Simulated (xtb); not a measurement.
## Energy and gradient calculation, with input and output: C$_{2}$H$_{2}$AlBr

C$_{2}$H$_{2}$AlBr, computed with GFN2-xTB (xtb 6.7.1).

The geometry was optimised with GFN2-xTB.

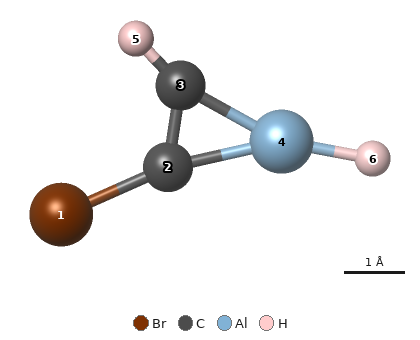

**Figure 1.** The structure (ball-and-stick view, seen on its broad side; atoms are numbered from 1 in the order of the input). Sticks mark near contacts.

### Results in brief

- outcome: converged
- electrons treated: 20
- total energy: −10.322215 hartree
- dispersion energy: −0.003451 hartree
- basis functions: 30
- largest force: 0.000 eV/Å
- HOMO: −10.03 eV
- LUMO: −8.25 eV
- dipole moment: 4.77 D
- hardware: 1 thread of Intel Xeon @ 2.70GHz, 189 GiB of memory available, shared host
- peak memory: 0.071 GiB

### Remarks

Settings noted for this run: method = gfn2-xtb; task = gradient; x = {"accuracy": 0.1}; geo = {"prev": "A"}.

### Input (mol.coord)
```
$coord
     -1.512763557285     -4.791192719115     -0.575667269345  br
     -0.771801943820     -1.191529013360     -0.264920705411  c
      1.567622306683     -0.301505803184      0.476097599838  c
     -0.722536783751      2.483383586677     -0.165747878391  al
      3.232924556749     -1.397981592476      0.964176063307  h
     -1.793444578576      5.198844438719     -0.433918912737  h
$end
```

### File xcontrol
```
$chrg 0
$spin 0
$end
```

Launched with:
```bash
xtb mol.coord --acc 0.1 --input xcontrol --grad --parallel 1 | tee xtb.out
```

### The program's output
```
* xtb version 6.7.1
   ID    Z sym.   atoms
    1   35 br     1
    2    6 c      2, 3
    3   13 al     4
    4    1 h      5, 6

           -------------------------------------------------
          |                Calculation Setup                |
           -------------------------------------------------

          program call               : xtb mol.coord --acc 0.1 --input xcontrol --grad --parallel 1
          coordinate file            : mol.coord
          omp threads                :                     1

           -------------------------------------------------
          |                 G F N 2 - x T B                 |
           -------------------------------------------------

      * Hamiltonian:
        H0-scaling (s, p, d)           1.850000    2.230000    2.230000
        zeta-weighting                 0.500000
      * Dispersion:
        s8                             2.700000
        a1                             0.520000
        a2                             5.000000
        s9                             5.000000
      * Repulsion:
        kExp                           1.500000    1.000000
        rExp                           1.000000
      * Coulomb:
        alpha                          2.000000
        third order                    shell-resolved
        anisotropic                    true
        a3                             3.000000
        a5                             4.000000
        cn-shift                       1.200000
        cn-exp                         4.000000
        max-rad                        5.000000

          ...................................................
          :                      SETUP                      :
          :.................................................:
          :  # basis functions                  30          :
          :  # atomic orbitals                  28          :
          :  # shells                           12          :
          :  # electrons                        20          :
          :  max. iterations                   250          :
          :  Hamiltonian                  GFN2-xTB          :
          :  restarted?                      false          :
          :  GBSA solvation                  false          :
          :  PC potential                    false          :
          :  electronic temp.          300.0000000     K    :
          :  accuracy                    0.1000000          :
          :  -> integral cutoff          0.3500000E+02      :
          :  -> integral neglect         0.1000000E-08      :
          :  -> SCF convergence          0.1000000E-06 Eh   :
          :  -> wf. convergence          0.1000000E-04 e    :
          :  Broyden damping             0.4000000          :
          :  net charge                          0          :
          :  unpaired electrons                  0          :
          ...................................................

 iter      E             dE          RMSdq      gap      omega  full diag
   1    -10.3326792 -0.103327E+02  0.285E+01    2.62       0.0  T
   2    -10.3943924 -0.617132E-01  0.149E+01    1.86       1.0  T
   3    -10.2056001  0.188792E+00  0.858E+00    1.38       1.0  T
   4    -10.3608740 -0.155274E+00  0.359E+00    2.18       1.0  T
   5    -10.4083424 -0.474684E-01  0.147E+00    1.93       1.0  T
   6    -10.4114927 -0.315035E-02  0.125E+00    1.82       1.0  T
   7    -10.4114336  0.590818E-04  0.582E-01    1.76       1.0  T
   8    -10.4120852 -0.651591E-03  0.237E-01    1.79       1.0  T
   9    -10.4122043 -0.119026E-03  0.987E-02    1.79       1.0  T
  10    -10.4122117 -0.745564E-05  0.549E-02    1.79       1.0  T
  11    -10.4122155 -0.374243E-05  0.527E-02    1.78       1.0  T
  12    -10.4122175 -0.208735E-05  0.186E-02    1.78       2.2  T
  13    -10.4122182 -0.680987E-06  0.832E-03    1.78       4.9  T
  14    -10.4122182 -0.187631E-07  0.408E-03    1.78      10.0  T
  15    -10.4122183 -0.279638E-07  0.228E-03    1.78      17.9  T
  16    -10.4122183 -0.597836E-08  0.292E-04    1.78     140.0  T
  17    -10.4122183 -0.707292E-10  0.110E-04    1.78     371.2  T
  18    -10.4122183 -0.241140E-10  0.369E-05    1.78    1105.6  T
  19    -10.4122183 -0.238032E-11  0.128E-05    1.78    3188.6  T

   *** convergence criteria satisfied after 19 iterations ***

         #    Occupation            Energy/Eh            Energy/eV
      -------------------------------------------------------------
         1        2.0000           -0.8120292             -22.0964
       ...           ...                  ...                  ...
         4        2.0000           -0.5188036             -14.1174
         5        2.0000           -0.4775333             -12.9943
         6        2.0000           -0.4362032             -11.8697
         7        2.0000           -0.4314434             -11.7402
         8        2.0000           -0.3867971             -10.5253
         9        2.0000           -0.3819741             -10.3940
        10        2.0000           -0.3686528             -10.0316 (HOMO)
        11                         -0.3031166              -8.2482 (LUMO)
        12                         -0.2555993              -6.9552
        13                         -0.2479660              -6.7475
        14                         -0.2451144              -6.6699
        15                         -0.1786919              -4.8625
       ...                                ...                  ...
        28                          1.3762599              37.4499
      -------------------------------------------------------------
                  HL-Gap            0.0655362 Eh            1.7833 eV
             Fermi-level           -0.3358847 Eh           -9.1399 eV

 SCC (total)                   0 d,  0 h,  0 min,  0.007 sec
 SCC setup                      ...        0 min,  0.000 sec (  1.238%)
 Dispersion                     ...        0 min,  0.000 sec (  0.833%)
 classical contributions        ...        0 min,  0.000 sec (  0.181%)
 integral evaluation            ...        0 min,  0.001 sec ( 11.833%)
 iterations                     ...        0 min,  0.004 sec ( 65.186%)
 molecular gradient             ...        0 min,  0.001 sec ( 18.981%)
 printout                       ...        0 min,  0.000 sec (  1.029%)

         :::::::::::::::::::::::::::::::::::::::::::::::::::::
         ::                     SUMMARY                     ::
         :::::::::::::::::::::::::::::::::::::::::::::::::::::
         :: total energy             -10.322214815402 Eh    ::
         :: gradient norm              0.000013129595 Eh/a0 ::
         :: HOMO-LUMO gap              1.783329800383 eV    ::
         ::.................................................::
         :: SCC energy               -10.412217813276 Eh    ::
         :: -> isotropic ES            0.031825555856 Eh    ::
         :: -> anisotropic ES          0.002376135320 Eh    ::
         :: -> anisotropic XC         -0.005173410156 Eh    ::
         :: -> dispersion             -0.003451385875 Eh    ::
         :: repulsion energy           0.090002997874 Eh    ::
         :: add. restraining           0.000000000000 Eh    ::
         :: total charge               0.000000000000 e     ::
         :::::::::::::::::::::::::::::::::::::::::::::::::::::

           -------------------------------------------------
          |                Property Printout                |
           -------------------------------------------------

    * Orbital Energies and Occupations

         #    Occupation            Energy/Eh            Energy/eV
      -------------------------------------------------------------
         1        2.0000           -0.8120292             -22.0964
         2        2.0000           -0.6103351             -16.6081
         3        2.0000           -0.5303752             -14.4322
         4        2.0000           -0.5188036             -14.1174
         5        2.0000           -0.4775333             -12.9943
         6        2.0000           -0.4362032             -11.8697
         7        2.0000           -0.4314434             -11.7402
         8        2.0000           -0.3867971             -10.5253
         9        2.0000           -0.3819741             -10.3940
        10        2.0000           -0.3686528             -10.0316 (HOMO)
        11                         -0.3031166              -8.2482 (LUMO)
        12                         -0.2555993              -6.9552
        13                         -0.2479660              -6.7475
        14                         -0.2451144              -6.6699
        15                         -0.1786919              -4.8625
        16                         -0.1488099              -4.0493
        17                         -0.1160288              -3.1573
        18                         -0.0505348              -1.3751
        19                          0.0621137               1.6902
        20                          0.0674652               1.8358
        21                          0.0689131               1.8752
       ...                                ...                  ...
        28                          1.3762599              37.4499
      -------------------------------------------------------------
                  HL-Gap            0.0655362 Eh            1.7833 eV
             Fermi-level           -0.3358847 Eh           -9.1399 eV

     #   Z          covCN         q      C6AA      α(0)
     1  35 br       0.953    -0.216   191.004    22.283
     2   6 c        2.736    -0.043    29.044     8.824
     3   6 c        2.785    -0.128    31.254     9.157
     4  13 al       2.565     0.358    94.785    19.930
     5   1 h        0.925     0.060     2.204     2.322
     6   1 h        0.880    -0.030     3.651     2.991

 Mol. C6AA /au·bohr⁶  :       1417.638026
 Mol. C8AA /au·bohr⁸  :      74910.458616
 Mol. α(0) /au        :         65.506777

Wiberg/Mayer (AO) data.
largest (>0.10) Wiberg bond orders for each atom

 ---------------------------------------------------------------------------
     #   Z sym  total        # sym  WBO       # sym  WBO       # sym  WBO
 ---------------------------------------------------------------------------
     1  35 br   1.199 --     2 c    0.958     3 c    0.115     4 al   0.112
     2   6 c    3.731 --     3 c    1.709     4 al   1.005     1 br   0.958
     3   6 c    3.919 --     2 c    1.709     4 al   1.107     5 h    0.934
                             1 br   0.115
     4  13 al   3.157 --     3 c    1.107     2 c    1.005     6 h    0.899
                             1 br   0.112
     5   1 h    0.996 --     3 c    0.934
     6   1 h    0.999 --     4 al   0.899
 ---------------------------------------------------------------------------

Topologies differ in total number of bonds
Writing topology from bond orders to xtbtopo.mol

molecular dipole:
                 x           y           z       tot (Debye)
 q only:        0.147       1.773       0.086
   full:        0.253       1.856       0.120       4.771
molecular quadrupole (traceless):
                xx          xy          yy          xz          yz          zz
 q only:        1.659      -3.261      -3.435      -0.131      -1.125       1.776
  q+dip:        2.126      -6.584      -2.640       0.366      -2.099       0.513
   full:        1.605      -3.466      -6.677      -1.278      -1.345       5.072

           -------------------------------------------------
          | TOTAL ENERGY              -10.322214815402 Eh   |
          | GRADIENT NORM               0.000013129595 Eh/α |
          | HOMO-LUMO GAP               1.783329800383 eV   |
           -------------------------------------------------

------------------------------------------------------------------------
------------------------------------------------------------------------
 total:
 *  cpu-time:     0 d,  0 h,  0 min,  0.018 sec
 * ratio c/w:     0.987 speedup
 SCF:
 *  cpu-time:     0 d,  0 h,  0 min,  0.007 sec
 * ratio c/w:     0.970 speedup
```

### Standard error
```
normal termination of xtb
```

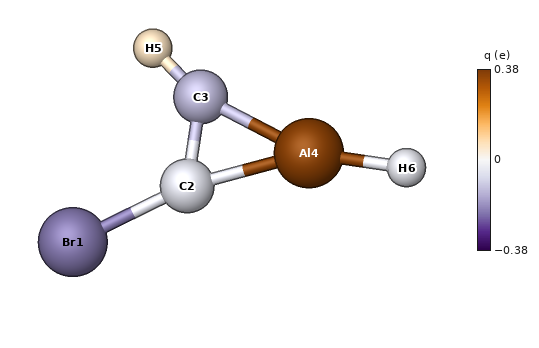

**Figure 2.** Mulliken charges, as the colour of each atom (ball-and-stick view, seen at a tilt; atoms are numbered from 1 in the order of the input). By element: Br −0.22, C −0.13 to −0.04, Al +0.36 and H −0.03 to +0.06 e.
